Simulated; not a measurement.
# Electron–phonon scattering in Pd(111) film of 3 layers

How good a conductor is Pd(111) film of 3 layers when only phonons scatter, and how much computing does the answer need?

Main program and level: unnamed code; DFT LDA, scalar-relativistic, plane waves, PAW.

**1. Set-up**

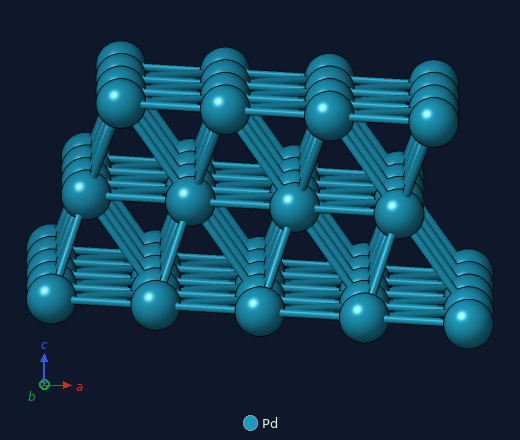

Start, viewed nearly edge on; palladium blue. 4×4×1 cells are drawn. Some periodic images of atoms are drawn too.

The cell holds 3 atoms: 3 Pd. Its edges and angles: a = 2.751 Å, b = 2.751 Å, c = 15.492 Å, α = 90.0°, β = 90.0°, γ = 120.0°. It derives from Pd. Vacuum lies along c.

**2. Relaxation**

The structure is brought to rest under this functional.

File input.yaml:

```yaml
crystal:
  lattice:
    - [2.75065, 0.0, 0.0]
    - [-1.37532, 2.38213, 0.0]
    - [0.0, 0.0, 15.49179]
  atoms:
    - { symbol: Pd, position: [0.0, 0.0, 0.35502687] }
    - { symbol: Pd, position: [0.33333333, 0.66666667, 0.5] }
    - { symbol: Pd, position: [0.66666667, 0.33333333, 0.64497313] }
  periodic: [true, true, false]
kpoints:
  mp_grid: { grid: [12, 12, 1] }
hamiltonian:
  xc: lda
scf:
  occupations: { method: gaussian, width: 0.1 }
output:
  forces: true
  stress: true
  eigenvalues: true
  write_density: true
  write_potential: true
  elf: true
  volumetric_format: npy
relax:
  adjacent_minimum: "off"
  f_tol: 0.005
  max_steps: 80
  cell: { stress_2d_tol: 0.02 }
```

Run with:

```sh
> dft run input.yaml --threads 4 --pin off --max-ram 16384MiB --backend cpu --events-out ev --progress --plain --runs-dir out
```

Numbers of over 12 decimals in the logs are rounded to 6 here.

What it wrote:

```text
Warning: crystal.periodic: the lattice vector that does not repeat stood 0.000° off the slab's normal, 15.492 Å along it as the deck builds it. The run solves the slab on a vector along the normal, 32.784 Å long, with every atom where it was (on the deck's vector they left 11.00 Å outside them, and the widest stretch free of ions among them is 2.25 Å). A fractional position that the run reports is one of the run's ce [...]
crystal.periodic: the lattice vector that does not repeat stood 0.000° off the slab's normal, 15.492 Å along it as the deck builds it. The run solves the slab on a vector along the normal, 32.784 Å long, with every atom where it was (on the deck's vector they left 11.00 Å outside them, and the widest stretch free of ions among them is 2.25 Å). A fractional position that the run reports is one of the run's cell, which [...]
Engine: dft, aarch64-unknown-linux-gnu
Pseudopotentials: kind: paw
Pseudopotential: Pd, paw, valence charge 18, recommended cutoff 420 eV (normal), Pd.paw
Functional definition: SPW92
  exchange = slater_x
  correlation = pw_c
Crystal: 3 atoms, lattice volume = 214.811 Å³
Basis set: ecut = 420 eV, 4207 PW (Γ)
Bands: 33, of which v1, the nominal top of the filled ones, is band 27 counted from 1 (26 counted from 0)
Symmetry: 12 space group operations
Space group: P-3m1 (ITA 164), of the structure as read, at distance tolerance 6.0e-5 Å
k-points: 19 of 144
Non-local potential: Pd, projectors of the file, l = 0: 2, l = 1: 2, l = 2: 2, l = 3: 1
PAW form: soft (Blöchl's): semilocal exchange-correlation on the pseudo side does not see the compensation charge
PAW frozen core: Pd, regenerated for the run's functional, and the local potential with it (the file was generated under x = pbe(κ = 0.804, μ = 0.219515), c = pbe(β = 0.066725))
PAW one-centre angular grid: Pd, 590 points (default); XC on 64 Gauss nodes
Initial density: superposition of atomic densities (neutral atoms: chi_scale 0, normalization atom), corrected by the library's trained network
Initial wavefunctions: pseudopotential atomic-orbital guess
Functional: x = slater, c = lda
SCF iter   1: F=—  HF=-20532.193672 eV  |F-HF|=—  |Δ(HF+E_count)|=         —  Δρ=1.14e-2  dr2=7.12e-1  ethr=1.77e-3  ⟨swp⟩=17.1  Hψ=5258  notcnv=0
preconditioner: auto → LDOS  [metal: Δε(μ)=0.012 eV  Ē_g=7.063 eV  σ=0.100 eV  W_gap=0.07  n_scr=22 (ndim 8)  ℏωp=13.9 eV  f_vac=0.748  D(μ)=6.98/eV (n_scr^D=24)  β→1.0]
SCF iter   2: F=—  HF=-20532.231441 eV  |F-HF|=—  |Δ(HF+E_count)|=   3.78e-2  Δρ=1.38e-2  dr2=5.03e-1  ethr=1.32e-3  ⟨swp⟩=4.3  Hψ=1500  notcnv=0  defer=15
SCF iter   3: F=—  HF=-20532.146692 eV  |F-HF|=—  |Δ(HF+E_count)|=   8.47e-2  Δρ=5.64e-3  dr2=1.00e-1  ethr=9.32e-4  ⟨swp⟩=3.1  Hψ=1047  notcnv=0  defer=15
SCF iter   4: F=—  HF=-20532.138165 eV  |F-HF|=—  |Δ(HF+E_count)|=   8.53e-3  Δρ=3.27e-3  dr2=3.25e-2  ethr=1.86e-4  ⟨swp⟩=2.8  Hψ=1191  notcnv=0  defer=15
SCF iter   5: F=—  HF=-20532.135222 eV  |F-HF|=—  |Δ(HF+E_count)|=   2.94e-3  Δρ=1.40e-3  dr2=5.39e-3  ethr=6.02e-5  ⟨swp⟩=3.0  Hψ=1116  notcnv=0  defer=15
SCF iter   6: F=—  HF=-20532.135044 eV  |F-HF|=—  |Δ(HF+E_count)|=   1.77e-4  Δρ=4.50e-4  dr2=5.29e-4  ethr=9.99e-6  ⟨swp⟩=3.7  Hψ=1276  notcnv=0  defer=15
SCF iter   7: F=—  HF=-20532.134956 eV  |F-HF|=—  |Δ(HF+E_count)|=   8.77e-5  Δρ=1.19e-4  dr2=1.57e-5  ethr=9.79e-7  ⟨swp⟩=3.5  Hψ=1348  notcnv=0  defer=15
SCF iter   8: F=—  HF=-20532.134945 eV  |F-HF|=—  |Δ(HF+E_count)|=   1.16e-5  Δρ=2.96e-5  dr2=1.55e-6  ethr=2.91e-8  ⟨swp⟩=3.3  Hψ=1483  notcnv=0  defer=15
SCF iter   9: F=—  HF=-20532.134946 eV  |F-HF|=—  |Δ(HF+E_count)|=   1.25e-6  Δρ=1.43e-5  dr2=2.75e-7  ethr=2.88e-9  ⟨swp⟩=3.4  Hψ=1264  notcnv=0  defer=15
SCF iter  10: F=-20532.134946 eV  HF=-20532.134946 eV  |F-HF|=1.64e-10  |Δ(HF+E_count)|=   2.55e-8  Δρ=2.64e-6  dr2=1.13e-8  ethr=1.85e-10  ⟨swp⟩=27.1  Hψ=7567  notcnv=0
SCF 1 converged in 10 iterations: F = -20532.134946 eV  dr2 = 1.13e-8
  greatest PAW one-centre occupation: 0.998 electrons in one spin orbital (limit 2), on the Pd atom at site 2 (counted from 0), in its partial waves of l = 0
relax step   1: F+E_penalty+E_count = -20532.13494608 eV  Δ(F+E_penalty+E_count) = +0.000e0 eV  max|allowed force component| = 3.327e-1 eV/Å  Δτ_max = 0.0000 Å  P = -11.363 N/m  Ω = 214.811 Å³  fix = [c, alpha, beta]  reactions: c +0.000 N/m  (10 SCF iters, dr2 threshold 1.00e-7 eV, accepted)
Crystal: 3 atoms, lattice volume = 195.553 Å³
Basis set: ecut = 420 eV, 3919 PW (Γ)
Initial density: handed on by an earlier stage of this run
Initial wavefunctions: those handed on with the density
iter 1 solved again at ethr=3.85e-4 eV; its pass at ethr=3.10e-3 eV (dr2=2.08e-1 eV) is discarded
SCF iter   1: F=—  HF=-20532.292063 eV  |F-HF|=—  |Δ(HF+E_count)|=         —  Δρ=8.24e-3  dr2=2.08e-1  ethr=3.85e-4  ⟨swp⟩=2.3  Hψ=4754  notcnv=0
preconditioner: auto → LDOS  [metal: Δε(μ)=0.021 eV  Ē_g=7.864 eV  σ=0.100 eV  W_gap=0.12  n_scr=22 (ndim 8)  ℏωp=14.5 eV  f_vac=0.749  D(μ)=6.08/eV (n_scr^D=24)  β→1.0]
SCF iter   2: F=—  HF=-20532.331422 eV  |F-HF|=—  |Δ(HF+E_count)|=   3.94e-2  Δρ=9.33e-3  dr2=4.41e-1  ethr=3.85e-4  ⟨swp⟩=4.7  Hψ=1804  notcnv=0  defer=5
SCF iter   3: F=—  HF=-20532.260314 eV  |F-HF|=—  |Δ(HF+E_count)|=   7.11e-2  Δρ=2.64e-3  dr2=1.96e-2  ethr=3.85e-4  ⟨swp⟩=2.9  Hψ=1196  notcnv=0  defer=5
SCF iter   4: F=—  HF=-20532.257853 eV  |F-HF|=—  |Δ(HF+E_count)|=   2.46e-3  Δρ=6.79e-4  dr2=1.04e-3  ethr=3.63e-5  ⟨swp⟩=3.3  Hψ=1442  notcnv=0  defer=6
SCF iter   5: F=—  HF=-20532.257776 eV  |F-HF|=—  |Δ(HF+E_count)|=   7.68e-5  Δρ=3.05e-4  dr2=5.29e-4  ethr=1.93e-6  ⟨swp⟩=3.5  Hψ=1404  notcnv=0  defer=6
SCF iter   6: F=—  HF=-20532.257779 eV  |F-HF|=—  |Δ(HF+E_count)|=   3.37e-6  Δρ=2.70e-4  dr2=2.17e-4  ethr=9.81e-7  ⟨swp⟩=3.3  Hψ=1185  notcnv=0  defer=6
SCF iter   7: F=—  HF=-20532.257738 eV  |F-HF|=—  |Δ(HF+E_count)|=   4.14e-5  Δρ=1.29e-4  dr2=9.04e-5  ethr=4.02e-7  ⟨swp⟩=2.8  Hψ=989  notcnv=0  defer=6
SCF iter   8: F=—  HF=-20532.257741 eV  |F-HF|=—  |Δ(HF+E_count)|=   2.76e-6  Δρ=5.86e-5  dr2=1.30e-5  ethr=1.67e-7  ⟨swp⟩=2.6  Hψ=965  notcnv=0  defer=6
SCF iter   9: F=—  HF=-20532.257739 eV  |F-HF|=—  |Δ(HF+E_count)|=   1.12e-6  Δρ=1.65e-5  dr2=5.57e-7  ethr=2.42e-8  ⟨swp⟩=3.4  Hψ=1226  notcnv=0  defer=6
SCF iter  10: F=-20532.257739 eV  HF=-20532.257739 eV  |F-HF|=1.71e-8  |Δ(HF+E_count)|=   7.98e-8  Δρ=3.94e-6  dr2=2.47e-8  ethr=5.56e-10  ⟨swp⟩=25.6  Hψ=8026  notcnv=0
SCF 2 converged in 10 iterations: F = -20532.257739 eV  dr2 = 2.47e-8
[...]
SCF iter   5: F=—  HF=-20532.319602 eV  |F-HF|=—  |Δ(HF+E_count)|=   6.46e-5  Δρ=8.00e-5  dr2=1.31e-5  ethr=3.51e-7  ⟨swp⟩=3.3  Hψ=1427  notcnv=0  defer=2
SCF iter   6: F=—  HF=-20532.319603 eV  |F-HF|=—  |Δ(HF+E_count)|=   7.32e-7  Δρ=5.43e-5  dr2=4.66e-6  ethr=2.43e-8  ⟨swp⟩=3.5  Hψ=1400  notcnv=0  defer=2
SCF iter   7: F=—  HF=-20532.319602 eV  |F-HF|=—  |Δ(HF+E_count)|=   1.21e-6  Δρ=1.11e-5  dr2=3.92e-7  ethr=8.62e-9  ⟨swp⟩=3.5  Hψ=1339  notcnv=0  defer=2
SCF iter   8: F=-20532.319602 eV  HF=-20532.319602 eV  |F-HF|=2.05e-7  |Δ(HF+E_count)|=   8.55e-8  Δρ=7.05e-6  dr2=2.39e-7  ethr=5.56e-10  ⟨swp⟩=22.2  Hψ=7352  notcnv=0
SCF 3 converged in 8 iterations: F = -20532.319602 eV  dr2 = 2.39e-7
relax step   3: F+E_penalty+E_count = -20532.31960182 eV  Δ(F+E_penalty+E_count) = -6.186e-2 eV  max|allowed force component| = 4.261e-2 eV/Å  Δτ_max = 0.0610 Å  P = -1.373 N/m  Ω = 200.479 Å³  energy of the carried Pulay correction = +5.640e-4 eV  fix = [c, alpha, beta]  reactions: c -0.000 N/m  (8 SCF iters, dr2 threshold 3.00e-7 eV, accepted)
[...]
relax step   4: F+E_penalty+E_count = -20532.32301275 eV  Δ(F+E_penalty+E_count) = -3.411e-3 eV  max|allowed force component| = 1.702e-2 eV/Å  Δτ_max = 0.0137 Å  P = -0.192 N/m  Ω = 198.801 Å³  energy of the carried Pulay correction = +6.327e-4 eV  fix = [c, alpha, beta]  reactions: c -0.000 N/m  (7 SCF iters, dr2 threshold 3.00e-7 eV, accepted)
[...]
relax step   5: F+E_penalty+E_count = -20532.32317388 eV  Δ(F+E_penalty+E_count) = -1.611e-4 eV  max|allowed force component| = 9.286e-4 eV/Å  Δτ_max = 0.0047 Å  P = -0.003 N/m  Ω = 198.461 Å³  energy of the carried Pulay correction = +6.466e-4 eV  fix = [c, alpha, beta]  reactions: c -0.000 N/m  (8 SCF iters, dr2 threshold 4.40e-8 eV, accepted)
Initial wavefunctions: pseudopotential atomic-orbital guess (no wavefunctions were taken with the density)
iter 1 solved again at ethr=8.89e-7 eV; its pass at ethr=3.10e-3 eV (dr2=4.80e-4 eV) is discarded
SCF iter   1: F=—  HF=-20532.322301 eV  |F-HF|=—  |Δ(HF+E_count)|=         —  Δρ=6.02e-5  dr2=1.09e-6  ethr=8.89e-7  ⟨swp⟩=5.5  Hψ=8134  notcnv=0
eigensolver tolerance schedule: the retry pair's looser diagonalisation over-reported the residual by 438.09 of it (diagonalisation noise at 0.14 of the residual, at the tolerance the schedule requests for it); recorded, not acted on — ethr = c·dr2/N_el stays at c = 1.0e-1
preconditioner: auto → LDOS  [metal: Δε(μ)=0.046 eV  Ē_g=7.804 eV  σ=0.100 eV  W_gap=0.25  n_scr=22 (ndim 8)  ℏωp=14.4 eV  f_vac=0.745  D(μ)=6.62/eV (n_scr^D=24)  β→1.0]
SCF iter   2: F=—  HF=-20532.322283 eV  |F-HF|=—  |Δ(HF+E_count)|=   1.76e-5  Δρ=2.73e-5  dr2=8.06e-7  ethr=2.02e-9  ⟨swp⟩=4.8  Hψ=1985  notcnv=0
SCF iter   3: F=—  HF=-20532.322283 eV  |F-HF|=—  |Δ(HF+E_count)|=   1.98e-7  Δρ=1.32e-5  dr2=2.69e-7  ethr=1.49e-9  ⟨swp⟩=2.9  Hψ=1383  notcnv=0
SCF iter   4: F=—  HF=-20532.322283 eV  |F-HF|=—  |Δ(HF+E_count)|=   6.96e-8  Δρ=3.98e-6  dr2=2.03e-8  ethr=4.98e-10  ⟨swp⟩=3.3  Hψ=1380  notcnv=0
SCF iter   5: F=—  HF=-20532.322283 eV  |F-HF|=—  |Δ(HF+E_count)|=   4.69e-9  Δρ=8.61e-7  dr2=1.36e-9  ethr=3.76e-11  ⟨swp⟩=3.2  Hψ=1307  notcnv=0
SCF iter   6: F=—  HF=-20532.322283 eV  |F-HF|=—  |Δ(HF+E_count)|=  2.73e-10  Δρ=2.95e-7  dr2=8.98e-10  ethr=2.53e-12  ⟨swp⟩=3.5  Hψ=1407  notcnv=0
SCF iter   7: F=—  HF=-20532.322283 eV  |F-HF|=—  |Δ(HF+E_count)|=  2.04e-10  Δρ=1.87e-7  dr2=2.24e-10  ethr=1.66e-12  ⟨swp⟩=1.6  Hψ=745  notcnv=0
SCF iter   8: F=—  HF=-20532.322283 eV  |F-HF|=—  |Δ(HF+E_count)|=  1.56e-10  Δρ=1.09e-7  dr2=3.69e-11  ethr=1.00e-12  ⟨swp⟩=2.1  Hψ=786  notcnv=0
SCF iter   9: F=-20532.322283 eV  HF=-20532.322283 eV  |F-HF|=2.04e-10  |Δ(HF+E_count)|=  2.15e-10  Δρ=2.11e-8  dr2=8.47e-13  ethr=1.00e-12  ⟨swp⟩=14.2  Hψ=5097  notcnv=0
SCF 6 converged in 9 iterations: F = -20532.322283 eV  dr2 = 8.47e-13
relax step   6: F+E_penalty+E_count = -20532.32228311 eV  Δ(F+E_penalty+E_count) = +8.908e-4 eV  max|allowed force component| = 9.249e-4 eV/Å  Δτ_max = 0.0000 Å  P = +0.017 N/m  Ω = 198.461 Å³  fix = [c, alpha, beta]  reactions: c +0.000 N/m  stress off target by 1.68e-2 N/m on what of the cell is left free  SCF on the basis re-selected at this cell (its energy is not comparable with the rows above)  (9 SCF iters)
basis re-selected at this cell: Δ(F+E_penalty+E_count) = +8.908e-4 eV, ΔP = +0.020 N/m vs the last step (what re-selecting the basis moved, of the pressure what is left beyond the Pulay correction that the steps carried, after the strain that the cell walked since its last selection, with what the two solves' SCF thresholds leave and, on support functions, any second-order correction that the steps lacked; it is no measure of the basis error at this ecutwfc). The dense FFT grid was sized anew with the basis: this SCF ran on 18×18×225 points, the steps before it on 20×20×225, so part of this shift can come from that change (see relax.cell in the input reference). [rest of the remark cut]
WARN: The output density's exchange-correlation potential varies sharply where the density is thin. Do not read a vacuum level from v_tot or v_xc, or from such a field of the output density. On a cell that repeats whose density bears no net charge and no dipole along the vacuum's axis use v_es (v_loc + v_h of the components); under efield.dipole_correction with no amplitude use v_es + v_field, which holds any externa [...]
SCF converged after 9 iterations
Free energy (F): -20532.322283 eV
Harris-Foulkes:  -20532.322283 eV  (|F-HF|=2.04e-10)
Internal energy: -20532.289186 eV  (E = F + TS)
E sigma→0 (E₀):  -20532.305734 eV
Entropy (-TS):   -0.033097 eV (-11.032 meV/atom)
Fermi energy:    -5.775172 eV
--- Per-component energies (eV) ---
  E_band       = -1786.467460
  E_kinetic    = 1543.454462
  E_local      = -267060.316172  (includes V_loc(G=0)·N_el)
  E_nonlocal   = 669.280591
  E_hartree    = 132345.827519
  E_xc         = -502.808444
  E_vxc        = -633.692271  (∫ρ·V_xc dr)
  E_paw        = -10869.055510  (= ΣΔE_a)
  E_vpaw       = -996.849816  (= ΣTr[D̂ρ^β])
  E_aug_tail   = 0.000566  (compensation charges beyond the density's cutoff)
  E_ewald      = 123339.285602
  E_core_change = 2.042201  (= ΣΔE_core)
  E_smearing   = -0.033097  (= −TS)
  E_closure    = -0.000000  (closes the sum)
  Σ components = -20532.322283   (vs F -20532.322283, Δ=0.00e0)
--- Forces (eV/Å), atoms counted from 1 ---
  atom   1  Pd     0.00000000    -0.00000000    -0.00092495
  atom   2  Pd     0.00000000     0.00000000     0.00000000
  atom   3  Pd    -0.00000000     0.00000000     0.00092495
  max |Σ_I F_I| component: 4.63e-18 eV/Å
--- 2D stress c σ (N/m, compression-positive) ---
        0.016824      -0.000000      -0.000000
       -0.000000       0.016824      -0.000000
       -0.000000      -0.000000       0.000000
  P = ½ c Tr σ = 0.0168 N/m
--- Band table (eV; the first three rows and the last of 19) ---
  k-point 0: bands = [... 23 lower, -6.8636, -6.8636, -6.2640, -6.2640, -5.9823, -5.8258, -5.8258, -4.6478, ... 2 higher]
  k-point 1: bands = [... 23 lower, -7.0120, -6.9413, -6.7784, -6.3894, -6.2817, -5.8254, -5.2725, -3.7799, ... 2 higher]
  k-point 2: bands = [... 23 lower, -7.5411, -7.3258, -7.0709, -6.4210, -6.3478, -5.8283, -4.3881, -2.3881, ... 2 higher]
  k-point 18: bands = [... 23 lower, -7.3271, -6.1707, -6.1707, -6.0550, 1.4724, 1.4724, 1.7117, 2.3635, ... 2 higher]
--- Relaxed structure (5 steps of the walk, 5 accepted, 1 SCFs on fresh bases) ---
  F+E_penalty+E_count = -20532.32228311 eV   max|allowed force component| = 9.249e-4 eV/Å   (the final SCF, on the basis selected at the relaxed cell)
  cell:  # Å, volume = 198.4609 Å³
    - [2.643894, -2.7747148595693862e-6, 0]
    - [-1.321945, 2.289681, 0]
    - [0, 0, 32.783573]
  atoms:
    - { symbol: Pd, position: [0, 0, 0.166854] }
    - { symbol: Pd, position: [0.333333, 0.666667, 0.236274] }
    - { symbol: Pd, position: [0.666667, 0.333333, 0.305694] }
```

The job ended after 15 s (4 threads of Arm Neoverse V1, shared host; peak memory 0.54 GiB).

Relaxation path:

```
step  energy less that of the first step (eV)  largest force component (eV/Å)  volume (Å³)
   1                                   0.0000                          0.3327       214.81
   2                                  -0.1228                          0.6465       195.55
   3                                  -0.1847                          0.0426       200.48
   4                                  -0.1881                          0.0170       198.80
   5                                  -0.1882                          0.0009       198.46
  6*                                  -0.1873                          0.0009       198.46
```

Relaxation steps marked * repeat the geometry before them on a plane-wave basis chosen anew for their cell, so energy and pressure can jump there.

The run keeps the 12 symmetry operations that it works with, so distortions that break them were not tested.

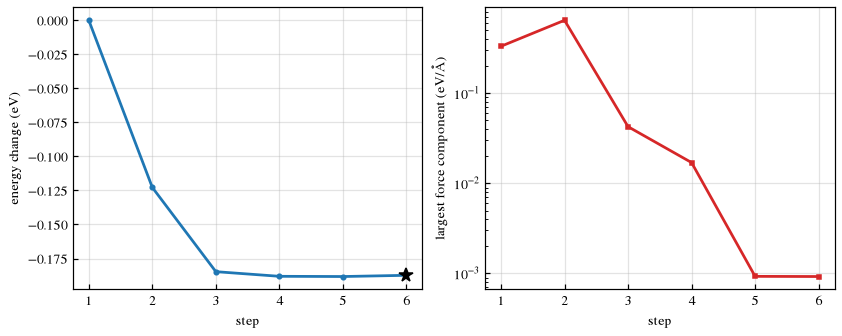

Energy and largest force along the relaxation. Stars mark steps on a basis chosen anew.

```
cell as run  before  after  change
      a (Å)   2.751  2.644  -3.9 %
      b (Å)   2.751  2.644  -3.9 %
```

The atoms that moved most (Å, along periodic axes as changes of fractional coordinates times the final cell, across vacuum about the mean position):

| atom | dx | dy | dz | length |
| --- | --- | --- | --- | --- |
| Pd3 | 0.000 | 0.000 | 0.030 | 0.030 |
| Pd1 | 0.000 | 0.000 | -0.030 | 0.030 |

Final coordinates:

```xyz
3
Lattice="2.6439 0.0000 0.0000 -1.3219 2.2897 0.0000 0.0000 0.0000 32.7836" Properties=species:S:1:pos:R:3
Pd    0.0000    0.0000    5.4701
Pd    0.0000    1.5265    7.7459
Pd    1.3219    0.7632   10.0217
```

Numbers from this step:

```
metallic on mesh  : yes
gap on the k-mesh : 0 eV
```

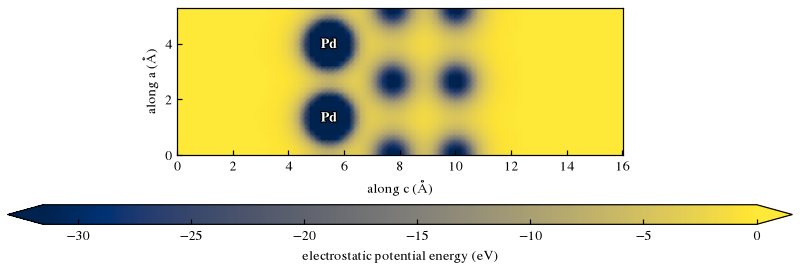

Electrostatic potential energy in the ca plane at fractional y = 0.000, with atoms of Pd within 0.2 Å of it. With pseudopotentials it is smooth inside the atoms' cores, unlike the true potential. The map starts off the cell's origin, so that atoms lie inside it. The far vacuum is left out of the map.

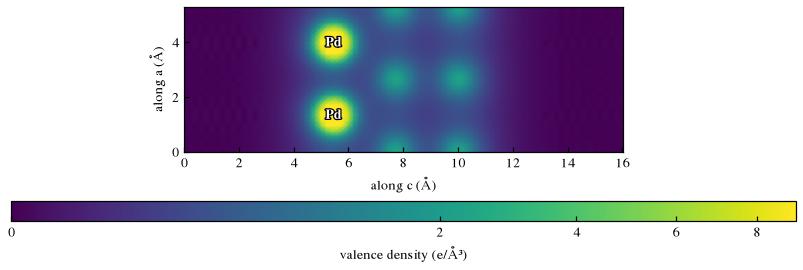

Valence density in the ca plane at fractional y = 0.000, with atoms of Pd within 0.2 Å of it. It is the smooth field of the valence electrons, not physical close to the nuclei. The map starts off the cell's origin, so that atoms lie inside it. The colour scale is stretched toward low values. The far vacuum is left out of the map.

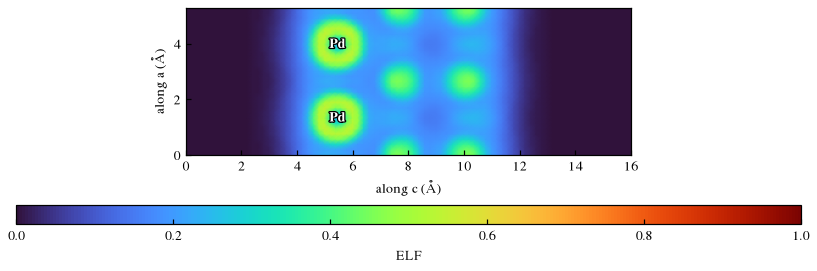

ELF in the ca plane at fractional y = 0.000, with atoms of Pd within 0.2 Å of it. It is the smooth field of the valence electrons, not physical close to the nuclei. The map starts off the cell's origin, so that atoms lie inside it. The far vacuum is left out of the map.

The relaxation ends with a largest force component of 9.3e-4 eV/Å.

[end of part 1 of 4]

[Logs are printed without paths, hosts, clocks, repeated set-up lines and the standing remarks that a program may print on its own settings, such as how far it seeks lower states.]

[Hosts, paths, dates, database ids (printed as entryN), source tags and the programs' standing remarks are cut or masked in the printed files.]
